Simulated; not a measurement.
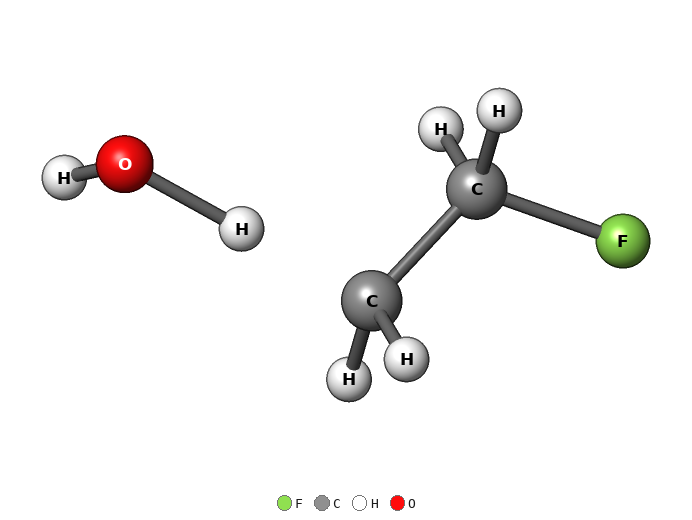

State: charge −1, singlet. Sticks follow a distance rule. Harmonic vibrations computed with RKS PBE0-D4/def2-TZVPD at a stationary point of the same level.

How many imaginary frequencies does it have?

A first-order saddle point: one imaginary frequency, 964i cm⁻¹.

How many vibrational modes are there, and where do they lie?

24 modes: 964i, 82, 100, 101, 372, 471, 538, 650, 782, 821, 924, 1130, 1187, 1285, 1337, 1383, 1463, 1480, 1620, 3017, 3030, 3057, 3089, 3852 cm⁻¹.

The PBE0-D4/def2-TZVPD vibrational analysis behind this (10 atoms in its input) took 2.7 min on 4 threads of Arm Neoverse N1. The host was shared, and the program was a development build.
